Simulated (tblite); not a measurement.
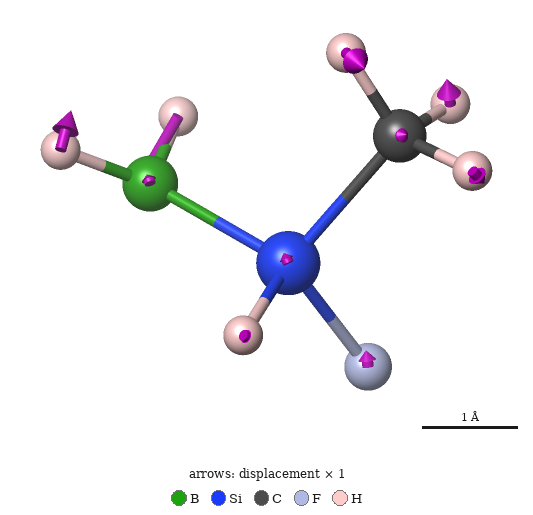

This is a relaxation of CH6BFSi. The starting structure is drawn; purple arrows show the displacements, at their true length. The two geometries are superimposed by the best rigid fit.

A ball-and-stick model, seen at a tilt.

Level of theory: GFN2-xTB geometry optimisation, gas phase in tblite. 

**What happened in the run?**

The energy falls by 7.92 kcal/mol in 71 geometry steps. The atom that moves furthest after the best rigid fit is an H atom (0.91 Å). Largest moves by element: H 0.91 Å, F 0.18 Å, Si 0.12 Å, C 0.12 Å, B 0.11 Å. Near-neighbour distances that change, for instance: F–Si 1.690 → 1.634 Å, C–Si 1.862 → 1.909 Å, C–H 1.112 → 1.086 Å, B–H 1.193 → 1.169 Å. Bond angles that change, for instance: F–Si–H 106.7° → 100.2°, B–Si–H 112.5° → 118.6°, B–Si–C 108.0° → 113.6°. The run took 0.26 s on 1 thread of Arm Neoverse V1 (shared host).
